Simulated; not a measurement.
# TiC (model cell, started as layered BN type): phonon inputs changed

Wanted: the effect of changed and faulty phonon settings on TiC (model cell, started as layered BN type).

Calculated with an electronic-structure code; DFT PBE, scalar-relativistic, plane waves, PAW.

The structure was built from a prototype and need not be the compound's stable phase.

## 1. Set-up

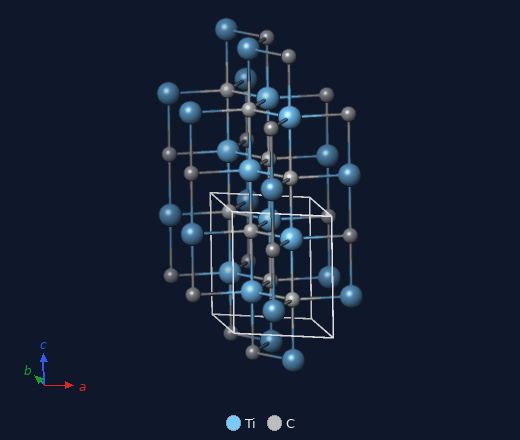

The cell as given, slightly off an axis (titanium blue, carbon light grey). 1×2×2 cells are drawn. Some periodic images of atoms are drawn too.

## 2. Linear response at the zone centre

The cell comes from relaxations at this level that are not shown. The zone centre comes first: it holds the modes that light can see, as far as symmetry allows. No field response is asked, since the mesh shows no gap.

Input file input.yaml:

```yaml
crystal:
  lattice:
    - [3.6148821752, -3.111e-06, 0.0]
    - [-1.8074383934, 3.1305813509, 0.0]
    - [0.0, 0.0, 4.2869033657]
  atoms:
    - { symbol: Ti, position: [0.3333333333, 0.6666666667, 0.25] }
    - { symbol: Ti, position: [0.6666666667, 0.3333333333, 0.75] }
    - { symbol: C, position: [0.6666666667, 0.3333333333, 0.25] }
    - { symbol: C, position: [0.3333333333, 0.6666666667, 0.75] }
kpoints:
  mp_grid: { grid: [15, 15, 12] }
hamiltonian:
  xc: pbe
scf:
  occupations: { method: methfessel_paxton, width: 0.2 }
output:
  eigenvalues: true
phonons:
  method: dfpt
```

The run is started by

```console
> dft run input.yaml --threads 4 --pin off --max-ram 7168MiB --backend cpu --events-out ev --progress --plain --runs-dir out
```

Numbers of over 12 decimals in the logs are rounded to 6 here.

What it wrote:

```text
Engine: dft, x86_64-unknown-linux-gnu
Pseudopotentials: kind: paw
Pseudopotential: Ti, paw, valence charge 12, recommended cutoff 420 eV (normal), Ti.paw
Pseudopotential: C, paw, valence charge 4, recommended cutoff 420 eV (normal), C.paw
Functional definition: PBE
  parameter kappa = 0.804
  parameter beta = 0.066725
  exchange = pbe_x(kappa = kappa, mu = beta*pi^2/3)
  correlation = pbe_c(beta = beta)
Crystal: 4 atoms, lattice volume = 48.514 Å³
Basis set: ecut = 420 eV, 939 PW (Γ), exchange–correlation on 50×50×60 points (8 copies of the dense FFT grid, shifted against one another)
Bands: 20, of which v1, the nominal top of the filled ones, is band 16 counted from 1 (15 counted from 0)
Symmetry: 24 space group operations
k-points: 728 of 2700 (irreducible under 2 space group operations, time reversal used)
Non-local potential: Ti, projectors of the file, l = 0: 3, l = 1: 2, l = 2: 3, l = 3: 1
Non-local potential: C, projectors of the file, l = 0: 2, l = 1: 2, l = 2: 1
PAW form: soft (Blöchl's): semilocal exchange-correlation on the pseudo side does not see the compensation charge
PAW one-centre angular grid: Ti, 590 points (default); XC on 64 Gauss nodes
PAW one-centre angular grid: C, 110 points (default); XC on 64 Gauss nodes
Initial density: superposition of atomic densities (neutral atoms: chi_scale 0, normalization atom), corrected by the library's trained network
Initial wavefunctions: pseudopotential atomic-orbital guess
Functional: x = pbe(κ = 0.804, μ = 0.219515), c = pbe(β = 0.066725)
SCF iter   1: F=—  HF=-5503.567397 eV  |F-HF|=—  |Δ(HF+E_count)|=         —  Δρ=7.02e-3  dr2=1.40e-2  ethr=1.77e-3  ⟨swp⟩=4.1  Hψ=60305  notcnv=0
preconditioner: auto → Kerker (q_TF=auto, 2.545 Å⁻¹)  [metal: Δε(μ)=0.059 eV  Ē_g=6.289 eV  σ=0.200 eV  W_gap=0.25  n_scr=20 (ndim 8)  ℏωp=21.3 eV  f_vac=0.000  D(μ)=0.38/eV (n_scr^D=0)]
SCF iter   2: F=—  HF=-5503.563166 eV  |F-HF|=—  |Δ(HF+E_count)|=   4.23e-3  S|Δr|=    0.00e0  Δρ=3.48e-3  dr2=3.35e-3  ethr=4.39e-5  ⟨swp⟩=1.2  Hψ=20680  notcnv=0
SCF iter   3: F=—  HF=-5503.561966 eV  |F-HF|=—  |Δ(HF+E_count)|=   1.20e-3  S|Δr|=    0.00e0  Δρ=6.59e-4  dr2=2.18e-4  ethr=1.05e-5  ⟨swp⟩=2.8  Hψ=26449  notcnv=0
SCF iter   4: F=—  HF=-5503.561909 eV  |F-HF|=—  |Δ(HF+E_count)|=   5.79e-5  S|Δr|=    0.00e0  Δρ=1.76e-4  dr2=1.72e-5  ethr=6.81e-7  ⟨swp⟩=2.2  Hψ=19669  notcnv=0
SCF iter   5: F=—  HF=-5503.561904 eV  |F-HF|=—  |Δ(HF+E_count)|=   4.58e-6  S|Δr|=    0.00e0  Δρ=5.31e-5  dr2=2.07e-6  ethr=5.38e-8  ⟨swp⟩=2.3  Hψ=19162  notcnv=0
SCF iter   6: F=—  HF=-5503.561903 eV  |F-HF|=—  |Δ(HF+E_count)|=   6.15e-7  S|Δr|=    0.00e0  Δρ=1.47e-5  dr2=1.02e-7  ethr=6.47e-9  ⟨swp⟩=2.1  Hψ=18408  notcnv=0
SCF iter   7: F=—  HF=-5503.561903 eV  |F-HF|=—  |Δ(HF+E_count)|=   6.25e-8  S|Δr|=    0.00e0  Δρ=3.27e-6  dr2=4.96e-9  ethr=3.19e-10  ⟨swp⟩=2.0  Hψ=20303  notcnv=0
SCF iter   8: F=—  HF=-5503.561903 eV  |F-HF|=—  |Δ(HF+E_count)|=   2.49e-9  S|Δr|=    0.00e0  Δρ=4.73e-7  dr2=8.16e-11  ethr=1.55e-11  ⟨swp⟩=2.1  Hψ=20508  notcnv=0
SCF iter   9: F=-5503.561903 eV  HF=-5503.561903 eV  |F-HF|=0.00e0  |Δ(HF+E_count)|=  9.19e-11  S|Δr|=    0.00e0  Δρ=8.16e-8  dr2=2.60e-12  ethr=1.00e-12  ⟨swp⟩=5.3  Hψ=58999  notcnv=0
SCF 1 converged in 9 iterations: F = -5503.561903 eV  dr2 = 2.60e-12
  greatest PAW one-centre occupation: 0.999 electrons in one spin orbital (limit 2), on the Ti atom at site 1 (counted from 0), in its partial waves of l = 0
DFPT response loops at Γ: preconditioner auto → Kerker (q_TF=auto, 2.545 Å⁻¹) (partly filled bands, converged f_vac=0.000); β = 1.00, the filter's whole step (`scf.mixing.beta` (0.50) is not read by the response loops under this deck's `scf.mixing.preconditioner`; to damp them name `kerker` or `kerker_dos`, under which they read `scf.mixing.beta`, and type it under 1.00, their step now; both keys bind the ground state too); Broyden in place of MSR1
SCF converged after 9 iterations
Stability not checked: this state was not tested for a lower state beside it, because cold or Methfessel-Paxton smearing, or corrected tetrahedra, fill the levels in a way that the test cannot read (fill_not_monotonic; see scf.lower_state_search)
Free energy (F): -5503.561903 eV
Harris-Foulkes:  -5503.561903 eV  (|F-HF|=0.00e0)
Internal energy: -5503.563283 eV  (E = F + TS)
E sigma→0 (E₀):  -5503.562248 eV
Entropy (-TS):   0.001380 eV (0.345 meV/atom)
Fermi energy:    11.558017 eV
--- Per-component energies (eV) ---
  E_band       = -314.992850
  E_kinetic    = 722.584418
  E_local      = -1971.605009  (includes V_loc(G=0)·N_el)
  E_nonlocal   = 65.012543
  E_hartree    = 792.862484
  E_xc         = -293.185183
  E_vxc        = -365.848961  (∫ρ·V_xc dr)
  E_paw        = -2290.749115  (= ΣΔE_a)
  E_vpaw       = -350.861095  (= ΣTr[D̂ρ^β])
  E_aug_tail   = 0.000307  (compensation charges beyond the density's cutoff)
  E_ewald      = -2528.483729
  E_smearing   = 0.001380  (= −TS)
  E_closure    = 0.000000  (closes the sum)
  Σ components = -5503.561903   (vs F -5503.561903, Δ=0.00e0)
--- Band table (eV; the first three rows and the last of 728) ---
  k-point 0: bands = [... 12 lower, 9.0723, 9.0723, 9.1168, 12.3068, 12.3068, 13.3586, 13.6028, 14.5213]
  k-point 1: bands = [... 12 lower, 9.0156, 9.0309, 9.0309, 12.4030, 12.4030, 12.5590, 14.2706, 14.5474]
  k-point 2: bands = [... 12 lower, 8.8681, 8.9267, 8.9267, 11.6040, 12.6665, 12.6665, 14.6070, 14.6070]
  k-point 727: bands = [... 12 lower, 9.6052, 9.8504, 10.2892, 10.7533, 11.7346, 12.8085, 14.3560, 14.5670]
--- Phonons (Γ-DFPT): 4 representative perturbations + reference, on 728 of 2700 k-points (Σ response iterations 12) ---
  k mesh reduced under 2 symmetry operations, with k and −k counted as one. Each operation leaves every solved perturbation unchanged. A smaller set is not used because it would not reduce the number of displacements times k-points to solve
  ASR residual: 8.890e-5 → 0.000e0 eV/Å²; symmetrization residual: 1.460e-4 eV/Å²
  ASR residual per site (eV/Å²): 7.44e-6 7.44e-6 8.89e-5 8.89e-5
  Γ frequencies (cm⁻¹): 0.00 0.00 0.00 291.70 309.92 309.92 377.73 561.10 561.10 579.83 589.60 589.60
  non-analytic LO–TO correction: not included (Born effective charges unavailable; polar crystals: no LO–TO splitting at Γ)
```

Wall time 44 s (4 threads of Intel Xeon 6975P-C (Granite Rapids), shared host); peak memory 2.6 GiB.

Reading the cycles: dr2 is the Hartree energy of the density residual (eV), the measure of convergence; HF is the Harris–Foulkes estimate of the energy, which meets the free energy F at convergence.

This step gave:

| Quantity | Value |
| --- | --- |
| volume per atom | 12.13 Å³ |
| gap on the k-mesh | 0 eV |
| sum-rule residual before enforcement | 8.89e-5 eV/Å² |
| point group | 6/mmm |
| highest optical mode at the zone centre (no LO-TO term) | 589.6 cm⁻¹ |
| lowest optical zone-centre mode | 291.7 cm⁻¹ |

Patterns of degenerate modes are one choice out of their space. Modes at Γ, with each element's share of the kinetic energy:

```tsv
mode	frequency (cm⁻¹)	symmetry	Ti %	C %
1	0.0	acoustic	80	20
2	0.0	acoustic	80	20
3	0.0	acoustic	80	20
4	291.7	A2u	20	80
5	309.9	E2g	96	4
6	309.9	E2g	96	4
7	377.7	B1g	100	0
8	561.1	E2g	4	96
9	561.1	E2g	4	96
10	579.8	B1g	0	100
11	589.6	E1u	20	80
12	589.6	E1u	20	80
```

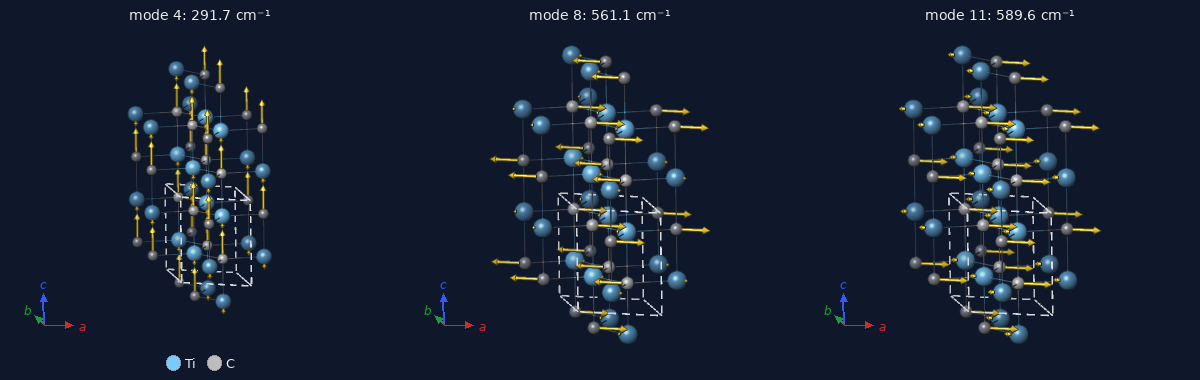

Displacement patterns of modes 4, 8 and 11 at Γ; arrows are exaggerated. 1×2×2 cells are drawn. Some periodic images of atoms are drawn too.

Before it was imposed, the acoustic sum rule was missed by 8.9e-5 eV/Å². Small misses are needed for a sound result but don't prove that mesh and cutoff are converged. The lowest optical mode is real, 292 cm⁻¹.

## 3. Response at finite wavevector

Stability and thermal properties need the whole zone. Linear response on a 3×3×4 q mesh gives force constants as far as a supercell of that size would.

input.yaml: that of step 2 with these lines changed.

```diff
@@ -20 +20,9 @@
   method: dfpt
+  qmesh: [3, 3, 4]
+  temperatures: { t_max: 1000, t_step: 50 }
+  qpath:
+    path:
+      - [[0.0, 0.0, 0.0], [0.5, 0.0, 0.0], [0.33333333, 0.33333333, 0.0], [0.0, 0.0, 0.0], [0.0, 0.0, 0.5], [0.5, 0.0, 0.5], [0.33333333, 0.33333333, 0.5], [0.0, 0.0, 0.5]]
+      - [[0.5, 0.0, 0.5], [0.5, 0.0, 0.0]]
+      - [[0.33333333, 0.33333333, 0.5], [0.33333333, 0.33333333, 0.0]]
+    npoints: 10
```

What it wrote:

```text
Warning: phonons: the dynamical matrix that this run interpolates holds no multipole term above the dipole-dipole one, and a site of this crystal is no centre of inversion, so its interpolated transverse optical and acoustic branches and sound speeds can stay off near Gamma, and the density of states and the thermodynamics with them. What a run solves at a wave vector of phonons.qpoints, Gamma apart, where the deck admits one, is free of this, and under fd what a larger phonons.supercell samples
[...]
Crystal: 4 atoms, lattice volume = 48.514 Å³
Basis set: ecut = 420 eV, 939 PW (Γ), exchange–correlation on 50×50×60 points (8 copies of the dense FFT grid, shifted against one another)
Bands: 20, of which v1, the nominal top of the filled ones, is band 16 counted from 1 (15 counted from 0)
Symmetry: 24 space group operations
k-points: 189 of 2700
[...]
SCF iter   1: F=—  HF=-5503.567391 eV  |F-HF|=—  |Δ(HF+E_count)|=         —  Δρ=7.02e-3  dr2=1.40e-2  ethr=1.77e-3  ⟨swp⟩=4.1  Hψ=15580  notcnv=0
[...]
SCF iter   9: F=-5503.561903 eV  HF=-5503.561903 eV  |F-HF|=9.09e-13  |Δ(HF+E_count)|=  8.91e-11  S|Δr|=    0.00e0  Δρ=8.41e-8  dr2=2.81e-12  ethr=1.00e-12  ⟨swp⟩=5.3  Hψ=15313  notcnv=0
SCF 1 converged in 9 iterations: F = -5503.561903 eV  dr2 = 2.81e-12
[...]
iter 1 solved again at ethr=2.77e-8 eV; its pass at ethr=3.10e-3 eV (dr2=8.86e-6 eV) is discarded
SCF iter   1: F=—  HF=-5503.561902 eV  |F-HF|=—  |Δ(HF+E_count)|=         —  Δρ=2.21e-7  dr2=1.03e-11  ethr=2.77e-8  ⟨swp⟩=3.6  Hψ=25757  notcnv=0
eigensolver tolerance schedule: the retry pair's looser diagonalisation over-reported the residual by 862647.44 of it (diagonalisation noise at an unbounded share of the residual, at the tolerance the schedule requests for it); recorded, not acted on — ethr = c·dr2/N_el stays at c = 1.0e-1
[...]
SCF iter   2: F=—  HF=-5503.561903 eV  |F-HF|=—  |Δ(HF+E_count)|=   1.54e-6  S|Δr|=    0.00e0  Δρ=1.11e-7  dr2=2.96e-12  ethr=1.00e-12  ⟨swp⟩=2.0  Hψ=14090  notcnv=0
SCF iter   3: F=-5503.561903 eV  HF=-5503.561903 eV  |F-HF|=0.00e0  |Δ(HF+E_count)|=  1.82e-12  S|Δr|=    0.00e0  Δρ=7.14e-8  dr2=1.31e-12  ethr=1.00e-12  ⟨swp⟩=1.0  Hψ=8316  notcnv=0
SCF 2 converged in 3 iterations: F = -5503.561903 eV  dr2 = 1.31e-12
phonons: the bands overlap, so this run is a metal and interpolates without the dipole-dipole term. If the crystal is really an insulator or semiconductor, its LO-TO splitting is missing
NSCF: frozen V_eff on 189 k-points
[...]
DFPT response loops at q = (0, 0, 0) (fractional): preconditioner auto → Kerker (q_TF=auto, 2.545 Å⁻¹) (partly filled bands, converged f_vac=0.000); β = 1.00, the filter's whole step (`scf.mixing.beta` (0.50) is not read by the response loops under this deck's `scf.mixing.preconditioner`; to damp them name `kerker` or `kerker_dos`, under which they read `scf.mixing.beta`, and type it under 1.00, their step now; both keys bind the ground state too); Broyden in place of MSR1
[...]
phonons.qmesh, q = [0.0000, 0.3333, 0.2500]: its response loops start from zero, take more passes and end by a threshold: the memory limit or budget leaves too little room for the subspace of the ground state's own states beside the solves, or none could be made (phonons.method)
[...]
SCF converged after 9 iterations
[...]
Free energy (F): -5503.561903 eV
[...]
Internal energy: -5503.563283 eV  (E = F + TS)
E sigma→0 (E₀):  -5503.562248 eV
Entropy (-TS):   0.001380 eV (0.345 meV/atom)
Fermi energy:    11.558017 eV
[...]
--- Band table (eV; the first three rows and the last of 189) ---
  k-point 0: bands = [... 12 lower, 9.0723, 9.0723, 9.1168, 12.3068, 12.3068, 13.3586, 13.6028, 14.5213]
  k-point 1: bands = [... 12 lower, 9.0156, 9.0309, 9.0309, 12.4030, 12.4030, 12.5590, 14.2706, 14.5474]
  k-point 2: bands = [... 12 lower, 8.8681, 8.9267, 8.9267, 11.6040, 12.6665, 12.6665, 14.6070, 14.6070]
  k-point 188: bands = [... 12 lower, 9.0061, 9.0061, 9.8769, 9.8769, 12.4794, 12.4794, 14.8493, 14.8493]
--- Phonons (Γ-DFPT): 4 representative perturbations + reference (Σ response iterations 12) ---
  ASR residual: 9.468e-5 → 0.000e0 eV/Å²; symmetrization residual: 1.865e-6 eV/Å²
  ASR residual per site (eV/Å²): 1.00e-5 1.00e-5 9.47e-5 9.47e-5
[...]
--- Phonons (arbitrary-q DFPT): 9 irreducible q on the 3×3×4 mesh ---
  q = [0.0000, 0.0000, 0.0000] (star 1, of the zone-centre solve; hermiticity 2.43e-7, symmetrization 8.84e-9): -0.00 -0.00 0.00 291.70 309.92 309.92 377.73 561.10 561.10 579.83 589.60 589.60
  q = [0.0000, 0.0000, 0.2500] (star 2, 4 solved perturbations in 3360 linear systems a pass and spin channel, the states on 1356 of 2700 k-point pairs; hermiticity 2.57e-7, symmetrization 2.51e-8): 112.54 112.54 198.23 284.98 284.98 372.31 547.90 565.71 565.71 575.87 575.87 605.56
[...]
sum rule: each row above includes the acoustic sum rule's correction from the zone centre's row sums; it moved no ω² by more than (1.46 cm⁻¹)²
  mesh force constants: q→R imaginary residual 1.21e-16; ASR residual 9.468e-5 → 0.000e0 eV/Å²; symmetrization residual 1.954e-14 eV/Å²
  interpolated dispersion: 93 rows × 12 modes
  density of states and harmonic sums: on the 21×21×16 q-mesh, interpolated from the force constants of a 3×3×4 supercell (no non-analytic term)
  largest difference from the sums on the solved wave vectors: F 1.65e-2 eV, S 2.37e-5 and C_V 7.14e-6 eV/K
  zero-point energy: 0.320201 eV/cell   skipped modes (ω ≤ 0): 3   left out of the sums: 3.54e-5 of the cell's modes: C_V's classical limit lies that fraction below 3 k_B per atom; for a crystal, a wire or a layer, F and S can be off by more, and a phonons.interpolated_qmesh denser along its periods is the remedy for the sampling
```

Elapsed: 16 min, on 4 threads; peak memory 5.1 GiB.

Numbers from this step:

```
sum-rule residual before enforcement                    : 9.47e-5 eV/Å²
lowest frequency on the path                            : 0 cm⁻¹
highest frequency on the path or at a solved wavevector : 696.3 cm⁻¹
mean frequency                                          : 430.4 cm⁻¹
Debye temperature (second moment)                       : 858 K
logarithmic mean frequency                              : 389.7 cm⁻¹
lowest mode on the q mesh (acoustic modes at Γ apart)   : 84.95 cm⁻¹
zero-point energy per atom                              : 80.05 meV
heat capacity at 300 K                                  : 17.45 J/(mol atoms K)
vibrational entropy at 300 K                            : 13.71 J/(mol atoms K)
```

Frequencies (cm⁻¹) solved at each irreducible wavevector; negative means imaginary. Frequencies by wavevector, by row:

```tsv
q in reciprocal lattice units	star	mode 1	mode 2	mode 3	mode 4	mode 10	mode 11	mode 12
0 0 0	1	0	0	0	291.7	579.8	589.6	589.6
0 0 0.25	2	112.5	112.5	198.2	285	575.9	575.9	605.6
0 0 -0.5	1	212.2	212.2	212.2	212.2	568.3	633.4	633.4
0 0.3333 0	6	85	191.5	256.3	328.2	566.8	612.2	654
0 0.3333 0.25	12	148.2	203.5	295.6	306.7	563.1	650	670.8
0 0.3333 -0.5	6	238.8	238.8	240.3	240.3	553.8	685.2	685.2
0.3333 0.3333 0	2	205.5	290.5	290.5	325.6	595.5	631.3	631.3
0.3333 0.3333 0.25	4	230.9	261.7	261.7	339.7	586.6	663.8	663.8
0.3333 0.3333 -0.5	2	244.4	244.4	290.5	290.5	563	690.1	690.1
```

Symmetry leaves 9 wavevectors to solve. The lowest mode among them, the acoustic zeros apart, lies at q = (0, 0.333, 0) and is real, 85.0 cm⁻¹.

(Part 1 of 2 ends here.)

[Logs are printed without paths, hosts, clocks, repeated set-up lines and the standing remarks that a program may print on its own settings, such as how far it seeks lower states.]

[Hosts, paths, dates, database ids (printed as entryN), source tags and the programs' standing remarks are cut or masked in the printed files.]
